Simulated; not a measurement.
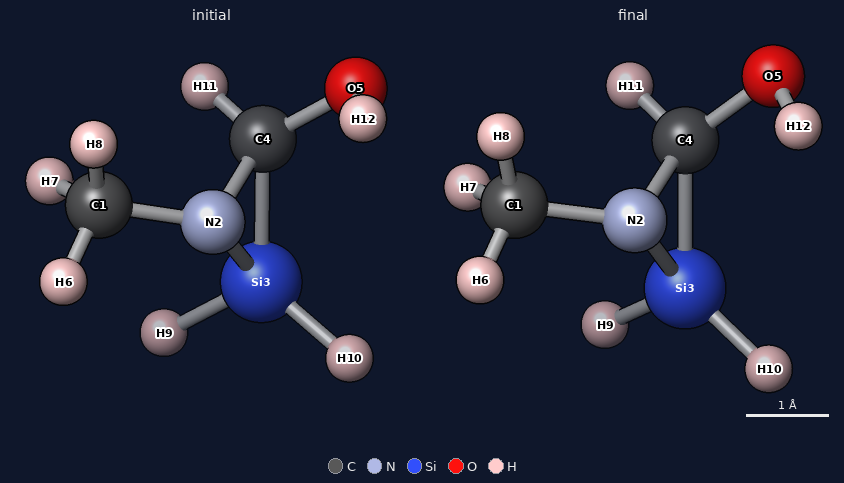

The structure of C2H7NOSi before (left) and after (right) a relaxation, at one scale.

The picture is a ball-and-stick view, seen at a tilt.

The run prepares the start of a later molecular dynamics calculation, from a guessed geometry.

Computed with an electronic-structure code, RKS LDA/STO-3G. Set-up: no spin polarisation; force threshold 0.02 eV/Å; at most 40 steps.

What changed between the two?

Over 6 accepted moves (7 points after the start) the energy falls by 24.5 kcal/mol. The largest force component goes from 4.5 to 0.016 eV/Å. The line search rejected the trial step at point 3 of the run, counted from 0. H9 moves most after the best rigid fit: 0.31 Å. Largest moves by element: H 0.31 Å, N 0.17 Å, O 0.17 Å, C 0.14 Å, Si 0.10 Å. Some distances before and after: N2–Si3 1.657 → 1.800 Å, Si3–H9 1.530 → 1.454 Å, C1–N2 1.431 → 1.496 Å, C1–H7 1.050 → 1.112 Å. Bond angles that change, for instance: N2–Si3–H9 107.1° → 117.4°, O5–C4–H11 118.7° → 108.5°, C4–O5–H12 107.5° → 99.8°. Among other motions, torsion angles change about C4–O5 by about 25°.

Limits of the set-up: STO-3G is a minimal basis, so the numbers are rough.

Timing: the LDA/STO-3G relaxation behind this (12 atoms in its input) needed 19 s of wall time on one thread of Arm Neoverse V1, with a peak memory of 0.14 GiB. Launch command: `dft run input.yaml --threads 1 --pin off --max-ram 2048MiB --backend cpu --events-out ev --progress --plain --runs-dir out`. The host was shared with other jobs. The program was a development build.
